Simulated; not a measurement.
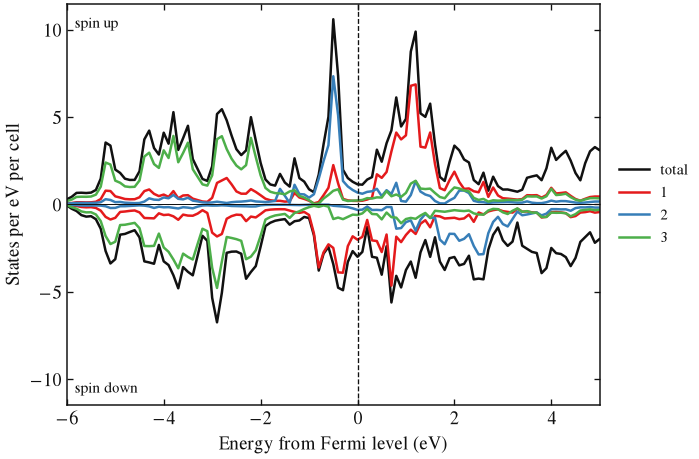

Density of states. Energies are counted from the Fermi level. The partial curves are projected on Löwdin-orthogonalised atomic shells. Spin-down states are drawn negative.

System: Nb₂VSe₄, space group P4/mmm, 7 atoms in the cell.

Level of theory: DFT PBE, scalar-relativistic, plane waves, PAW, spin-polarised, 4×4×12 k mesh, Gaussian smearing of 0.1 eV.

Question: The numbered curves are projections. Which is which? The candidates: Nb, Se, V.

Answer: 1 is Nb; 2 is V; 3 is Se.

Question: Metal or insulator, and how many states lie at the Fermi level?

Answer: It is a metal. The density of states at the Fermi level isn't well fixed here: it changes fast, and within 0.3 eV it runs from 2.7 to 6.9 per eV and cell.

The structure is an invented one, so it need not be a known or stable phase.

Cost: the run behind this (7 atoms in its input, 3 SCF iterations) needed 3.3 min on one thread of Intel Xeon 6975P-C (Granite Rapids), with a peak memory of 2.1 GiB. The host was shared with other jobs. The program was a development build.
